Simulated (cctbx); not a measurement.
# Bonding in the diffraction of AlN

AlN, hexagonal, space group P6₃mc (No. 186), a = 3.134 Å and c = 5.039 Å. Static structure factors of the conventional cell, from a density by PBE in GPAW (a 550 eV cutoff and 7 × 7 × 4 k-points), are set against those of free spherical atoms at the same places. The geometry is the one relaxed with PBE. The right panel gives the relative changes of the structure factors for X-rays and for electrons, without the weakest reflections.

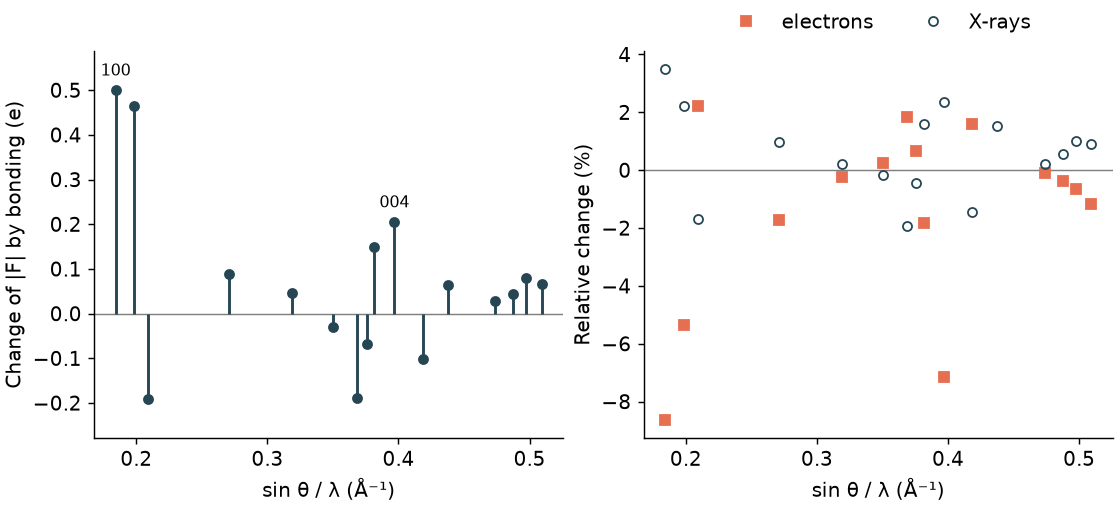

Among the reflections shown the largest change is on 100: |F| goes from 14.22 to 14.72 e, a change of +3.5 %. Electrons feel the nuclei and the electrons together, and at low angles the two nearly cancel, so the same change of density weighs more: for electrons the structure factor of 100 changes by −8.7 %, for X-rays by 3.5 %.

| reflection | d (Å) | free atoms (e) | crystal (e) | change (e) |
| --- | --- | --- | --- | --- |
| 100 | 2.714 | 14.22 | 14.72 | 0.500 |
| 002 | 2.520 | 21.10 | 21.56 | 0.465 |
| 101 | 2.389 | 11.31 | 11.12 | −0.191 |
| 102 | 1.847 | 9.16 | 9.25 | 0.088 |
| 110 | 1.567 | 21.33 | 21.38 | 0.047 |
| 103 | 1.428 | 16.06 | 16.03 | −0.029 |
| 200 | 1.357 | 9.70 | 9.51 | −0.188 |
| 112 | 1.331 | 15.26 | 15.19 | −0.069 |

Unless a measurement is named, the values are calculated.

Wall times in the study that this comes from, which may hold more runs than are used here (AlN), on shared hosts:

| program | run | level | atoms | k-mesh | cutoff | hardware | wall time |
| --- | --- | --- | --- | --- | --- | --- | --- |
| GPAW | SCF and density | PBE | 4 | 7×7×4 | 550 eV | 4 MPI ranks of Arm Neoverse N1 | 9.3 s |
| cctbx | structure factors | – | – | – | – | 1 thread of Arm Neoverse N1 | 0.41 s |

Each time is that of one step. Some steps read the files of earlier runs, which need not all be listed here.
